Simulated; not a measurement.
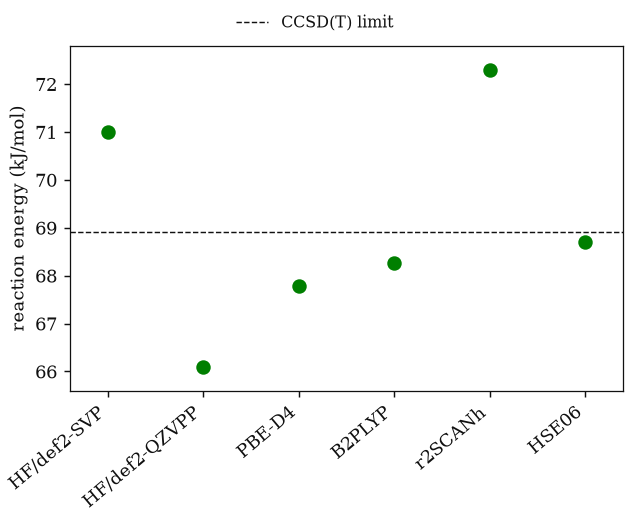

Electronic reaction energy of CH₇ClOSi₂ (C[Si](O)([SiH3])Cl) + SnH₄S ([SH][SnH3]) → CH₆SSn (C[S][SnH3]) + Si₂H₅OCl (O[SiH]([SiH3])Cl) (SMILES in brackets) at several levels (functionals in def2-TZVPP unless a basis is named), isolated molecules at PBE0-D4 triple-zeta geometries, minima by their frequencies, no zero-point or thermal terms. The line is frozen-core CCSD(T) at the basis limit (MP2 extrapolated from triple and quadruple zeta, plus CCSD(T) less MP2 in a smaller set). B2PLYP holds a correlation term that converges slowly with the basis, so part of the distance to the limit is basis error. No dispersion term is added to B2PLYP, r2SCANh and HSE06. The distance of HF/def2-SVP to the limit includes basis error. Core potentials past Kr.

Which level comes closest to the line (CCSD(T) limit), and which misses most?

Answer. Closest HSE06 (68.7 kJ/mol), against 68.9 kJ/mol; farthest r2SCANh (72.3 kJ/mol).

What do zero-point energy and temperature add?

Answer. Zero-point change 4.1 kJ/mol; at 298.15 K and 1 bar the CCSD(T) limit plus thermal terms gives an enthalpy of reaction of 71.7 and a free energy of 71.6 kJ/mol (harmonic PBE0-D4 modes, ideal gas).

Known limits of this run: outer-core shells are correlated without core-valence functions, which makes the correlated values less sure; spin-orbit coupling is left out, and with Sn it can shift these values.
